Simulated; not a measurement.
# Cd2O3: candidate structures, part 2 of 4

Aim: relax 2 candidate structures of Cd2O3 by the same steps and rank them by energy.

DFT PBE, scalar-relativistic, plane waves, PAW.

## 3. Relaxing cell and atoms (candidate A)

input.yaml reads:

```yaml
crystal:
  lattice:
    - [3.7098359212, 0.0, 0.0]
    - [-1.8549179606, 3.2128121517, 0.0]
    - [0.0, 0.0, 5.7719020805]
  atoms:
    - { symbol: Cd, position: [0.3333333333, 0.6666666667, 0.245] }
    - { symbol: Cd, position: [0.6666666667, 0.3333333333, 0.755] }
    - { symbol: O, position: [0.0, 0.0, 0.0] }
    - { symbol: O, position: [0.3333333333, 0.6666666667, 0.645] }
    - { symbol: O, position: [0.6666666667, 0.3333333333, 0.355] }
basis:
  ecutwfc: 420
kpoints:
  mp_grid: { grid: [12, 12, 8] }
hamiltonian:
  xc: pbe
scf:
  occupations: { method: gaussian, width: 0.1 }
output:
  forces: true
  stress: true
  eigenvalues: true
relax:
  adjacent_minimum: "off"
  f_tol: 0.01
  max_steps: 80
  cell: { stress_tol: 0.05 }
```

The run is started by

```bash
$ dft run input.yaml --threads 1 --pin off --max-ram 2560MiB --backend cpu --events-out ev --progress --plain --runs-dir out
```

Output:

```text
Warning: RAYON_NUM_THREADS=1 ignored (pool sized by the plan → 1); use --threads N
Engine: dft, x86_64-unknown-linux-gnu
Pseudopotentials: kind: paw
Pseudopotential: Cd, paw, valence charge 20, recommended cutoff 420 eV (normal), Cd.paw
Pseudopotential: O, paw, valence charge 6, recommended cutoff 420 eV (normal), O.paw
Functional definition: PBE
  parameter kappa = 0.804
  parameter beta = 0.06672455060314922
  exchange = pbe_x(kappa = kappa, mu = beta*pi^2/3)
  correlation = pbe_c(beta = beta)
Crystal: 5 atoms, lattice volume = 68.795 Å³
Basis set: ecut = 420 eV, 1363 PW (Γ), exchange–correlation on 50×50×80 points (8 copies of the dense FFT grid, shifted against one another)
Bands: 35, of which v1, the nominal top of the filled ones, is band 29 counted from 1 (28 counted from 0)
Symmetry: 12 space group operations
Space group: P-3m1 (ITA 164), of the structure as read, at distance tolerance 4.1e-5 Å
k-points: 131 of 1152
Non-local potential: Cd, projectors of the file, l = 0: 3, l = 1: 2, l = 2: 2, l = 3: 1
Non-local potential: O, projectors of the file, l = 0: 2, l = 1: 2, l = 2: 1
PAW form: soft (Blöchl's): semilocal exchange-correlation on the pseudo side does not see the compensation charge
PAW one-centre angular grid: Cd, 590 points (default); XC on 64 Gauss nodes
PAW one-centre angular grid: O, 110 points (default); XC on 64 Gauss nodes
Initial density: superposition of atomic densities (neutral atoms: chi_scale 0, normalization atom), corrected by the library's trained network
Initial wavefunctions: pseudopotential atomic-orbital guess
Functional: x = pbe(κ = 0.804, μ = 0.2195149727645171), c = pbe(β = 0.06672455060314922)
SCF iter   1: F=—  HF=-18205.539944 eV  |F-HF|=—  |Δ(HF+E_count)|=         —  Δρ=1.02e-2  dr2=7.80e-2  ethr=1.77e-3  ⟨swp⟩=5.2  Hψ=15638  notcnv=0  defer=73
preconditioner: auto → LDOS  [metal: Δε(μ)=0.001 eV  Ē_g=12.610 eV  σ=0.100 eV  W_gap=0.01  n_scr=22 (ndim 8)  ℏωp=29.0 eV  f_vac=0.055  D(μ)=12.70/eV (n_scr^D=220)  β→1.0]
SCF iter   2: F=—  HF=-18205.538699 eV  |F-HF|=—  |Δ(HF+E_count)|=   1.24e-3  Δρ=8.88e-3  dr2=6.30e-2  ethr=1.35e-4  ⟨swp⟩=1.0  Hψ=5633  notcnv=0  defer=100
SCF iter   3: F=—  HF=-18205.536742 eV  |F-HF|=—  |Δ(HF+E_count)|=   1.96e-3  Δρ=5.63e-3  dr2=3.73e-2  ethr=1.09e-4  ⟨swp⟩=1.0  Hψ=4454  notcnv=0  defer=100
SCF iter   4: F=—  HF=-18205.534685 eV  |F-HF|=—  |Δ(HF+E_count)|=   2.06e-3  Δρ=3.27e-3  dr2=8.80e-3  ethr=6.42e-5  ⟨swp⟩=1.0  Hψ=4454  notcnv=0  defer=100
SCF iter   5: F=—  HF=-18205.533976 eV  |F-HF|=—  |Δ(HF+E_count)|=   7.10e-4  Δρ=7.34e-4  dr2=5.43e-4  ethr=1.52e-5  ⟨swp⟩=1.0  Hψ=4454  notcnv=0  defer=100
SCF iter   6: F=—  HF=-18205.533963 eV  |F-HF|=—  |Δ(HF+E_count)|=   1.23e-5  Δρ=2.18e-4  dr2=4.05e-5  ethr=9.37e-7  ⟨swp⟩=1.3  Hψ=4497  notcnv=0  defer=100
SCF iter   7: F=—  HF=-18205.533792 eV  |F-HF|=—  |Δ(HF+E_count)|=   1.71e-4  Δρ=1.33e-4  dr2=1.74e-5  ethr=6.98e-8  ⟨swp⟩=1.4  Hψ=4646  notcnv=0  defer=100
SCF iter   8: F=—  HF=-18205.533790 eV  |F-HF|=—  |Δ(HF+E_count)|=   2.13e-6  Δρ=9.02e-5  dr2=5.89e-6  ethr=2.99e-8  ⟨swp⟩=2.0  Hψ=6831  notcnv=0  defer=100
SCF iter   9: F=—  HF=-18205.533789 eV  |F-HF|=—  |Δ(HF+E_count)|=   1.19e-6  Δρ=2.48e-5  dr2=5.63e-7  ethr=1.02e-8  ⟨swp⟩=2.0  Hψ=6175  notcnv=0  defer=100
SCF iter  10: F=-18205.533789 eV  HF=-18205.533789 eV  |F-HF|=1.80e-9  |Δ(HF+E_count)|=   5.28e-8  Δρ=3.26e-6  dr2=5.03e-9  ethr=1.72e-10  ⟨swp⟩=7.3  Hψ=18519  notcnv=0
SCF 1 converged in 10 iterations: F = -18205.533789 eV  dr2 = 5.03e-9
relax step   1: F+E_penalty+E_count = -18205.53378910 eV  Δ(F+E_penalty+E_count) = +0.000e0 eV  max|allowed force component| = 3.976e-1 eV/Å  Δτ_max = 0.0000 Å  P = -1.993 GPa  Ω = 68.795 Å³  (10 SCF iters, dr2 threshold 1.00e-7 eV, accepted)
Crystal: 5 atoms, lattice volume = 65.951 Å³
Basis set: ecut = 420 eV, 1303 PW (Γ), exchange–correlation on 50×50×80 points (8 copies of the dense FFT grid, shifted against one another)
Initial density: handed on by an earlier stage of this run
Initial wavefunctions: those handed on with the density
iter 1 solved again at ethr=1.36e-4 eV; its pass at ethr=3.10e-3 eV (dr2=7.91e-2 eV) is discarded
SCF iter   1: F=—  HF=-18205.607955 eV  |F-HF|=—  |Δ(HF+E_count)|=         —  Δρ=1.20e-2  dr2=8.15e-2  ethr=1.36e-4  ⟨swp⟩=1.9  Hψ=20724  notcnv=0
preconditioner: auto → LDOS  [metal: Δε(μ)=0.002 eV  Ē_g=12.805 eV  σ=0.100 eV  W_gap=0.01  n_scr=22 (ndim 8)  ℏωp=29.6 eV  f_vac=0.060  D(μ)=13.01/eV (n_scr^D=250)  β→1.0]
SCF iter   2: F=—  HF=-18205.602826 eV  |F-HF|=—  |Δ(HF+E_count)|=   5.13e-3  Δρ=9.19e-3  dr2=4.88e-2  ethr=1.36e-4  ⟨swp⟩=2.2  Hψ=8856  notcnv=0
SCF iter   3: F=—  HF=-18205.590154 eV  |F-HF|=—  |Δ(HF+E_count)|=   1.27e-2  Δρ=3.65e-3  dr2=1.41e-2  ethr=8.41e-5  ⟨swp⟩=2.0  Hψ=7730  notcnv=0
SCF iter   4: F=—  HF=-18205.589556 eV  |F-HF|=—  |Δ(HF+E_count)|=   5.98e-4  Δρ=2.74e-3  dr2=7.59e-3  ethr=2.44e-5  ⟨swp⟩=1.0  Hψ=4593  notcnv=0
SCF iter   5: F=—  HF=-18205.588961 eV  |F-HF|=—  |Δ(HF+E_count)|=   5.95e-4  Δρ=1.00e-3  dr2=9.58e-4  ethr=1.31e-5  ⟨swp⟩=1.0  Hψ=4592  notcnv=0
SCF iter   6: F=—  HF=-18205.588860 eV  |F-HF|=—  |Δ(HF+E_count)|=   1.00e-4  Δρ=2.02e-4  dr2=2.57e-5  ethr=1.65e-6  ⟨swp⟩=1.3  Hψ=4649  notcnv=0
SCF iter   7: F=—  HF=-18205.588735 eV  |F-HF|=—  |Δ(HF+E_count)|=   1.26e-4  Δρ=1.09e-4  dr2=8.18e-6  ethr=4.42e-8  ⟨swp⟩=2.1  Hψ=6955  notcnv=0
SCF iter   8: F=—  HF=-18205.588734 eV  |F-HF|=—  |Δ(HF+E_count)|=   7.68e-7  Δρ=6.90e-5  dr2=4.29e-6  ethr=1.41e-8  ⟨swp⟩=2.0  Hψ=6755  notcnv=0
SCF iter   9: F=—  HF=-18205.588733 eV  |F-HF|=—  |Δ(HF+E_count)|=   5.29e-7  Δρ=3.86e-5  dr2=1.11e-6  ethr=7.39e-9  ⟨swp⟩=1.0  Hψ=4583  notcnv=0
SCF iter  10: F=-18205.588733 eV  HF=-18205.588733 eV  |F-HF|=2.26e-8  |Δ(HF+E_count)|=   1.97e-7  Δρ=9.40e-6  dr2=3.27e-8  ethr=8.62e-10  ⟨swp⟩=4.1  Hψ=14516  notcnv=0
SCF 2 converged in 10 iterations: F = -18205.588733 eV  dr2 = 3.27e-8
relax step   2: F+E_penalty+E_count = -18205.58873310 eV  Δ(F+E_penalty+E_count) = -5.494e-2 eV  max|allowed force component| = 1.596e-1 eV/Å  Δτ_max = 0.0643 Å  P = +1.136 GPa  Ω = 65.951 Å³  energy of the carried Pulay correction = +1.047e-2 eV  (10 SCF iters, dr2 threshold 5.00e-7 eV, accepted)
Crystal: 5 atoms, lattice volume = 66.748 Å³
iter 1 solved again at ethr=1.13e-5 eV; its pass at ethr=3.10e-3 eV (dr2=6.57e-3 eV) is discarded
SCF iter   1: F=—  HF=-18205.599689 eV  |F-HF|=—  |Δ(HF+E_count)|=         —  Δρ=2.60e-3  dr2=6.76e-3  ethr=1.13e-5  ⟨swp⟩=1.8  Hψ=20134  notcnv=0
preconditioner: auto → LDOS  [metal: Δε(μ)=0.001 eV  Ē_g=12.737 eV  σ=0.100 eV  W_gap=0.00  n_scr=22 (ndim 8)  ℏωp=29.5 eV  f_vac=0.060  D(μ)=13.16/eV (n_scr^D=250)  β→1.0]
SCF iter   2: F=—  HF=-18205.599364 eV  |F-HF|=—  |Δ(HF+E_count)|=   3.25e-4  Δρ=2.11e-3  dr2=3.21e-3  ethr=1.13e-5  ⟨swp⟩=2.0  Hψ=5971  notcnv=0
SCF iter   3: F=—  HF=-18205.599129 eV  |F-HF|=—  |Δ(HF+E_count)|=   2.35e-4  Δρ=1.35e-3  dr2=2.34e-3  ethr=5.54e-6  ⟨swp⟩=2.0  Hψ=6011  notcnv=0
SCF iter   4: F=—  HF=-18205.598932 eV  |F-HF|=—  |Δ(HF+E_count)|=   1.98e-4  Δρ=7.34e-4  dr2=5.17e-4  ethr=4.04e-6  ⟨swp⟩=1.0  Hψ=4585  notcnv=0
SCF iter   5: F=—  HF=-18205.598895 eV  |F-HF|=—  |Δ(HF+E_count)|=   3.63e-5  Δρ=1.87e-4  dr2=2.69e-5  ethr=8.92e-7  ⟨swp⟩=1.0  Hψ=4585  notcnv=0
SCF iter   6: F=—  HF=-18205.598775 eV  |F-HF|=—  |Δ(HF+E_count)|=   1.20e-4  Δρ=7.49e-5  dr2=3.70e-6  ethr=4.64e-8  ⟨swp⟩=2.6  Hψ=7165  notcnv=0
SCF iter   7: F=—  HF=-18205.598775 eV  |F-HF|=—  |Δ(HF+E_count)|=   2.72e-7  Δρ=3.75e-5  dr2=1.16e-6  ethr=6.38e-9  ⟨swp⟩=1.0  Hψ=4585  notcnv=0
SCF iter   8: F=—  HF=-18205.598775 eV  |F-HF|=—  |Δ(HF+E_count)|=   9.82e-8  Δρ=2.42e-5  dr2=5.11e-7  ethr=8.62e-10  ⟨swp⟩=3.1  Hψ=12944  notcnv=0
SCF iter   9: F=-18205.598775 eV  HF=-18205.598775 eV  |F-HF|=6.10e-8  |Δ(HF+E_count)|=   7.92e-8  Δρ=1.02e-5  dr2=7.32e-8  ethr=8.62e-10  ⟨swp⟩=4.2  Hψ=12985  notcnv=0
SCF 3 converged in 9 iterations: F = -18205.598775 eV  dr2 = 7.32e-8
relax step   3: F+E_penalty+E_count = -18205.59877494 eV  Δ(F+E_penalty+E_count) = -1.004e-2 eV  max|allowed force component| = 9.276e-2 eV/Å  Δτ_max = 0.0066 Å  P = +0.027 GPa  Ω = 66.748 Å³  energy of the carried Pulay correction = +7.491e-3 eV  (9 SCF iters, dr2 threshold 5.00e-7 eV, accepted)
[... from here on, the SCF cycles and remarks between the steps are left out ...]
relax step   4: F+E_penalty+E_count = -18205.60579462 eV  Δ(F+E_penalty+E_count) = -7.020e-3 eV  max|allowed force component| = 2.591e-1 eV/Å  Δτ_max = 0.0103 Å  P = +1.546 GPa  Ω = 66.171 Å³  energy of the carried Pulay correction = +9.643e-3 eV  (9 SCF iters, dr2 threshold 5.00e-7 eV, accepted)
relax step   5: F+E_penalty+E_count = -18205.61380453 eV  Δ(F+E_penalty+E_count) = -8.010e-3 eV  max|allowed force component| = 1.116e-1 eV/Å  Δτ_max = 0.0194 Å  P = +0.244 GPa  Ω = 66.763 Å³  energy of the carried Pulay correction = +7.434e-3 eV  (7 SCF iters, dr2 threshold 5.00e-7 eV, accepted)
relax step   6: F+E_penalty+E_count = -18205.62382370 eV  Δ(F+E_penalty+E_count) = -1.002e-2 eV  max|allowed force component| = 2.852e-2 eV/Å  Δτ_max = 0.0432 Å  P = +0.017 GPa  Ω = 66.754 Å³  energy of the carried Pulay correction = +7.470e-3 eV  (9 SCF iters, dr2 threshold 5.00e-7 eV, accepted)
relax step   7: F+E_penalty+E_count = -18205.62423916 eV  Δ(F+E_penalty+E_count) = -4.155e-4 eV  max|allowed force component| = 7.791e-4 eV/Å  Δτ_max = 0.0055 Å  P = -0.009 GPa  Ω = 66.700 Å³  energy of the carried Pulay correction = +7.670e-3 eV  (6 SCF iters, dr2 threshold 5.08e-8 eV, accepted)
relax step   8: F+E_penalty+E_count = -18205.62433480 eV  Δ(F+E_penalty+E_count) = -9.564e-5 eV  max|allowed force component| = 8.765e-4 eV/Å  Δτ_max = 0.0000 Å  P = -0.053 GPa  Ω = 66.700 Å³  stress off target by 3.78e-1 GPa  SCF on the basis re-selected at this cell (its energy is not comparable with the rows above)  (9 SCF iters)
relax step   9: F+E_penalty+E_count = -18205.62642567 eV  Δ(F+E_penalty+E_count) = -2.091e-3 eV  max|allowed force component| = 7.903e-4 eV/Å  Δτ_max = 0.0107 Å  P = +0.115 GPa  Ω = 66.678 Å³  energy of the carried Pulay correction = -8.661e-5 eV  (7 SCF iters, dr2 threshold 3.58e-7 eV, accepted)
relax step  10: F+E_penalty+E_count = -18205.62604872 eV  Δ(F+E_penalty+E_count) = +3.769e-4 eV  max|allowed force component| = 4.024e-3 eV/Å  Δτ_max = 0.0004 Å  P = -0.031 GPa  Ω = 66.792 Å³  energy of the carried Pulay correction = -5.320e-4 eV  (6 SCF iters, dr2 threshold 7.71e-8 eV, accepted)
relax step  11: F+E_penalty+E_count = -18205.62725124 eV  Δ(F+E_penalty+E_count) = -1.203e-3 eV  max|allowed force component| = 3.770e-3 eV/Å  Δτ_max = 0.0000 Å  P = -0.012 GPa  Ω = 66.792 Å³  stress off target by 1.13e-1 GPa  SCF on the basis re-selected at this cell (its energy is not comparable with the rows above)  (7 SCF iters)
relax step  12: F+E_penalty+E_count = -18205.62727393 eV  Δ(F+E_penalty+E_count) = -2.269e-5 eV  max|allowed force component| = 2.977e-3 eV/Å  Δτ_max = 0.0037 Å  P = +0.012 GPa  Ω = 66.822 Å³  energy of the carried Pulay correction = -1.530e-4 eV  (7 SCF iters, dr2 threshold 3.19e-8 eV, accepted)
relax step  13: F+E_penalty+E_count = -18205.62739516 eV  Δ(F+E_penalty+E_count) = -1.212e-4 eV  max|allowed force component| = 2.949e-3 eV/Å  Δτ_max = 0.0000 Å  P = +0.013 GPa  Ω = 66.822 Å³  stress off target by 6.03e-2 GPa  SCF on the basis re-selected at this cell (its energy is not comparable with the rows above)  (5 SCF iters)
relax step  14: F+E_penalty+E_count = -18205.62731688 eV  Δ(F+E_penalty+E_count) = +7.827e-5 eV  max|allowed force component| = 8.151e-4 eV/Å  Δτ_max = 0.0012 Å  P = -0.008 GPa  Ω = 66.846 Å³  energy of the carried Pulay correction = -1.030e-4 eV  (6 SCF iters, dr2 threshold 9.08e-9 eV, accepted)
iter 1 solved again at ethr=8.46e-8 eV; its pass at ethr=3.10e-3 eV (dr2=4.91e-5 eV) is discarded
SCF iter   1: F=—  HF=-18205.627377 eV  |F-HF|=—  |Δ(HF+E_count)|=         —  Δρ=1.30e-5  dr2=1.82e-8  ethr=8.46e-8  ⟨swp⟩=3.0  Hψ=27728  notcnv=0
preconditioner: auto → LDOS  [metal: Δε(μ)=0.001 eV  Ē_g=12.893 eV  σ=0.100 eV  W_gap=0.01  n_scr=22 (ndim 8)  ℏωp=29.4 eV  f_vac=0.060  D(μ)=8.79/eV (n_scr^D=134)  β→1.0]
SCF iter   2: F=—  HF=-18205.627393 eV  |F-HF|=—  |Δ(HF+E_count)|=   1.52e-5  Δρ=6.40e-6  dr2=8.79e-9  ethr=3.14e-11  ⟨swp⟩=2.5  Hψ=8450  notcnv=0
SCF iter   3: F=—  HF=-18205.627393 eV  |F-HF|=—  |Δ(HF+E_count)|=  7.68e-10  Δρ=1.40e-6  dr2=4.58e-10  ethr=1.52e-11  ⟨swp⟩=2.5  Hψ=7347  notcnv=0
SCF iter   4: F=—  HF=-18205.627393 eV  |F-HF|=—  |Δ(HF+E_count)|=   1.02e-9  Δρ=3.15e-7  dr2=6.59e-11  ethr=1.00e-12  ⟨swp⟩=2.0  Hψ=7288  notcnv=0
SCF iter   5: F=-18205.627393 eV  HF=-18205.627393 eV  |F-HF|=2.91e-11  |Δ(HF+E_count)|=  1.09e-11  Δρ=1.97e-7  dr2=2.51e-11  ethr=1.00e-12  ⟨swp⟩=4.1  Hψ=14050  notcnv=0
SCF 15 converged in 5 iterations: F = -18205.627393 eV  dr2 = 2.51e-11
relax step  15: F+E_penalty+E_count = -18205.62739261 eV  Δ(F+E_penalty+E_count) = -7.573e-5 eV  max|allowed force component| = 8.081e-4 eV/Å  Δτ_max = 0.0000 Å  P = -0.008 GPa  Ω = 66.846 Å³  stress off target by 1.39e-2 GPa  SCF on the basis re-selected at this cell (its energy is not comparable with the rows above)  (5 SCF iters)
basis re-selected at this cell: Δ(F+E_penalty+E_count) = -7.573e-5 eV, ΔP = +0.000 GPa vs the last step (what re-selecting the basis moved, of the pressure what is left beyond the Pulay correction that the steps carried, after the strain that the cell walked since its last selection, with what the two solves' SCF thresholds leave and, on support functions, any second-order correction that the steps lacked; it is no measure of the basis error at this ecutwfc). This SCF's stress stands 1.39e-2 GPa from its target on what of the cell is left free (relax.cell.stress_tol is 5.00e-2 GPa) and its largest allowed force component is 8.08e-4 eV/Å (relax.f_tol is 1.00e-2 eV/Å): within both
SCF converged after 5 iterations
Free energy (F): -18205.627393 eV
Harris-Foulkes:  -18205.627393 eV  (|F-HF|=2.91e-11)
Internal energy: -18205.583431 eV  (E = F + TS)
E sigma→0 (E₀):  -18205.605412 eV
Entropy (-TS):   -0.043962 eV (-8.792 meV/atom)
Fermi energy:    9.248929 eV
--- Per-component energies (eV) ---
  E_band       = -852.068713
  E_kinetic    = 1524.056483
  E_local      = -7127.626537  (includes V_loc(G=0)·N_el)
  E_nonlocal   = 215.437317
  E_hartree    = 3221.372969
  E_xc         = -570.774240
  E_vxc        = -720.308617  (∫ρ·V_xc dr)
  E_paw        = -8639.692328  (= ΣΔE_a)
  E_vpaw       = -1186.379897  (= ΣTr[D̂ρ^β])
  E_aug_tail   = 0.007001  (compensation charges beyond the density's cutoff)
  E_ewald      = -6828.364096
  E_smearing   = -0.043962  (= −TS)
  E_closure    = 0.000000  (closes the sum)
  Σ components = -18205.627393   (vs F -18205.627393, Δ=0.00e0)
--- Forces (eV/Å), atoms counted from 1 ---
  atom   1  Cd     0.00000000    -0.00000000     0.00045627
  atom   2  Cd    -0.00000000     0.00000000    -0.00045627
  atom   3  O     -0.00000000     0.00000000     0.00000000
  atom   4  O      0.00000000    -0.00000000     0.00080815
  atom   5  O     -0.00000000     0.00000000    -0.00080815
  max |Σ_I F_I| component: 9.25e-18 eV/Å
--- Stress (GPa, compression-positive) ---
       -0.013873       0.000000       0.000000
        0.000000      -0.013873      -0.000000
        0.000000      -0.000000       0.004664
  P = ⅓ Tr σ = -0.0077 GPa (-0.077 kbar)
--- Band table (eV; the first three rows and the last of 131) ---
  k-point 0: bands = ["-90.9675", "-90.9672", "-52.0562", "-52.0506", "-52.0392", "-52.0392", "-52.0382", "-52.0382", "-7.9814", "-6.9558", "-6.9300", "2.2083", "2.2083", "2.3889", "2.3889", "2.5858", "3.0345", "3.0358", "3.0358", "3.2606", "3.2606", "6.3060", "7.2501", "8.1293", "8.1293", "8.7865", "8.7865", "9.0543", "9.4605", "9.4605", "11.1869", "15.6883", "16.1997", "21.6039", "21.6039"]
  k-point 1: bands = ["-90.9675", "-90.9672", "-52.0562", "-52.0507", "-52.0392", "-52.0392", "-52.0382", "-52.0382", "-7.9590", "-7.1191", "-6.7876", "2.1897", "2.1897", "2.4069", "2.4069", "2.5299", "3.0395", "3.0395", "3.0735", "3.2602", "3.2602", "6.3499", "7.2865", "8.0908", "8.0908", "8.8391", "8.8391", "8.8971", "9.4459", "9.4459", "11.3887", "15.4170", "16.3479", "21.4591", "21.4591"]
  k-point 2: bands = ["-90.9675", "-90.9672", "-52.0560", "-52.0509", "-52.0392", "-52.0392", "-52.0382", "-52.0382", "-7.8930", "-7.3030", "-6.6663", "2.1547", "2.1547", "2.4227", "2.4401", "2.4401", "3.0497", "3.0497", "3.1386", "3.2582", "3.2582", "6.4790", "7.3606", "8.0129", "8.0129", "8.5653", "8.9597", "8.9597", "9.4019", "9.4019", "11.8586", "14.9049", "16.5205", "21.1997", "21.1997"]
  k-point 130: bands = ["-90.9671", "-90.9671", "-52.0530", "-52.0530", "-52.0431", "-52.0426", "-52.0426", "-52.0416", "-7.1081", "-7.1046", "-7.1046", "2.5595", "2.5769", "2.5769", "2.9091", "2.9931", "3.1843", "3.1843", "3.2038", "3.4963", "3.4963", "5.5977", "5.5977", "6.1049", "7.6056", "7.6056", "8.0445", "8.7351", "8.7351", "9.1057", "16.1759", "16.1759", "18.8841", "18.8841", "19.0616"]
--- Relaxed structure (11 steps of the walk, 11 accepted, 4 SCFs on fresh bases) ---
  F+E_penalty+E_count = -18205.62739261 eV   max|allowed force component| = 8.081e-4 eV/Å   (the final SCF, on the basis selected at the relaxed cell)
  cell:  # Å, volume = 66.8457 Å³
    - [3.5403276314384207, 0.0, -2.3249534439510526e-34]
    - [-1.7701638157192103, 3.066013666545663, -3.91068981795791e-33]
    - [-3.6172499013709565e-34, -7.234499802741913e-33, 6.158234601424266]
  atoms:
    - { symbol: Cd, position: [0.33333333333333337, 0.6666666666666667, 0.22298097748214538] }
    - { symbol: Cd, position: [0.6666666666666667, 0.33333333333333337, 0.7770190225178547] }
    - { symbol: O, position: [-1.7659841250859894e-34, -1.8782861267767628e-34, -9.016387241759311e-20] }
    - { symbol: O, position: [0.33333333333333337, 0.6666666666666667, 0.649471218894501] }
    - { symbol: O, position: [0.6666666666666667, 0.33333333333333337, 0.3505287811054988] }
```

It took 8 min on 1 thread of an x86-64 CPU, shared host; peak memory 0.53 GiB.

The steps of the relaxation:

```csv
step,energy from step 1 (eV/cell),largest force component (eV/Å),pressure (GPa),volume (Å³)
1,0.0000,0.3976,-1.99,68.80
2,-0.0549,0.1596,1.14,65.95
3,-0.0650,0.0928,0.03,66.75
4,-0.0720,0.2591,1.55,66.17
5,-0.0800,0.1116,0.24,66.76
6,-0.0900,0.0285,0.02,66.75
7,-0.0904,0.0008,-0.01,66.70
8,-0.0905,0.0009,-0.05,66.70
9,-0.0926,0.0008,0.12,66.68
10,-0.0923,0.0040,-0.03,66.79
11,-0.0935,0.0038,-0.01,66.79
12,-0.0935,0.0030,0.01,66.82
13,-0.0936,0.0029,0.01,66.82
14,-0.0935,0.0008,-0.01,66.85
15,-0.0936,0.0008,-0.01,66.85
```

Step 1 is the start. Steps 8, 11, 13, 15 each repeat the geometry before them on a plane-wave basis chosen anew, so the energy can jump there without any move.

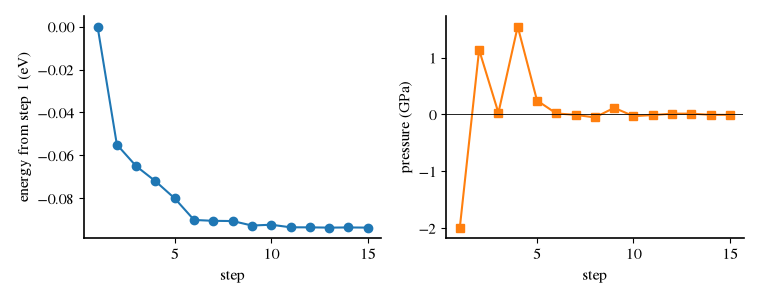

Energy and pressure along the relaxation.

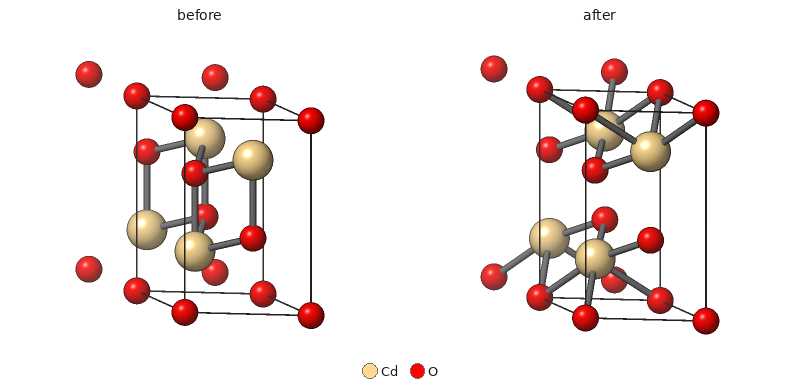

The structure before (left) and after (right) the relaxation, drawn at the same scale.

|  | before | after | change |
| --- | --- | --- | --- |
| a (Å) | 3.710 | 3.540 | -4.6 % |
| b (Å) | 3.710 | 3.540 | -4.6 % |
| c (Å) | 5.772 | 6.158 | +6.7 % |
| volume (Å³/atom) | 13.76 | 13.37 | -2.8 % |
| shortest distance (Å) | 2.234 | 2.190 | -2.0 % |
| space group (0.01 Å) | P-3m1 | P-3m1 | same |

The run keeps the 12 symmetry operations of the start, so it could not have lowered the symmetry.

## 4. Candidate B: La2O3 type (P321, No. 150)

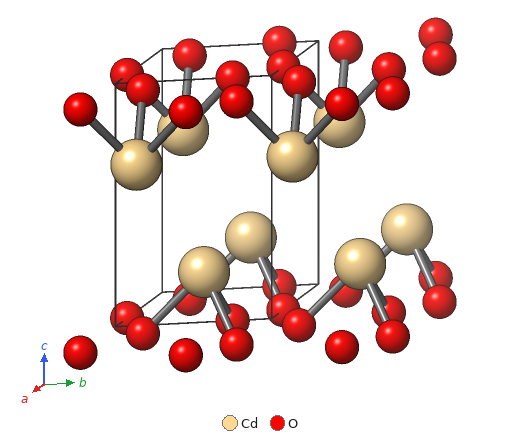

The start of candidate B, seen slightly off an axis (cadmium orange, oxygen red); 2×2×1 cells, with atoms on the faces drawn twice.

```xyz
5
Lattice="3.6615 0.0000 0.0000 -1.8308 3.1710 0.0000 0.0000 0.0000 5.7019" Properties=species:S:1:pos:R:3 pbc="T T T"
Cd    0.0000    2.1140    1.4255
Cd    1.8308    1.0570    4.2764
O     0.4577    0.7927    0.0000
O     2.7461    0.0000    0.0000
O    -1.3731    2.3782    0.0000
```

[end of part 2 of 4]
